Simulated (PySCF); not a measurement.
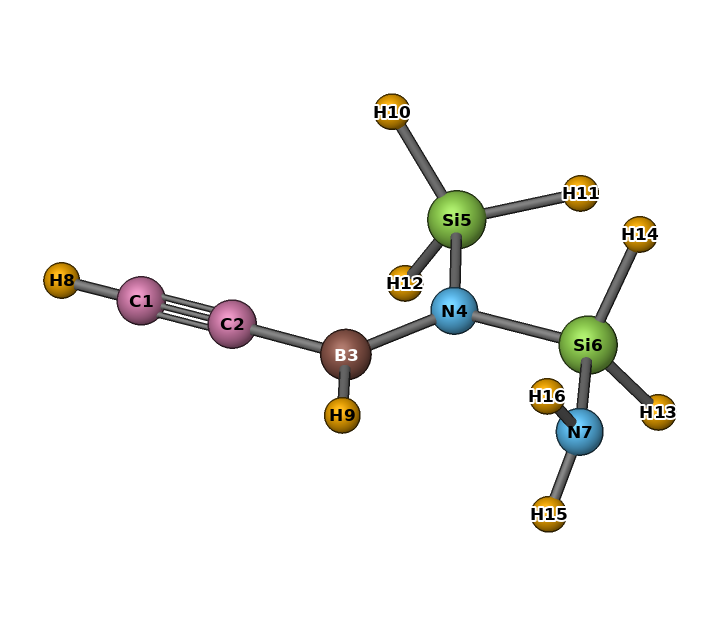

The questions are on Hirshfeld charges. The geometry was computed by an optimisation with GFN2-xTB. No frequency run is at hand to confirm it as a minimum. Method: PBE0/pcSseg-1, gas phase (PySCF 2.14.0).

> Which atom carries the highest charge (most positive or least negative)?

Si6 (0.41 e).

> And the lowest?

N7 (−0.31 e).

List the Hirshfeld charges.

```
atom  value (e)
  C1      −0.08
  C2      −0.11
  B3       0.13
  N4      −0.28
 Si5       0.35
 Si6       0.41
  N7      −0.31
  H8       0.10
  H9      −0.06
 H10      −0.07
 H11      −0.08
 H12      −0.07
 H13      −0.08
 H14      −0.08
 H15       0.12
 H16       0.12
```

The geometry is semi-empirical. Around B, Si such bond lengths and angles can be off by a tenth of an ångström or more and by several degrees, and values that hang on the shape move with them.

Timing: the PBE0/pcSseg-1 NMR shielding run behind this (16 atoms in its input) took 58 s of wall time on one thread of Arm Neoverse N1, with a peak memory of 0.95 GiB. The host was shared, so the time is rough.
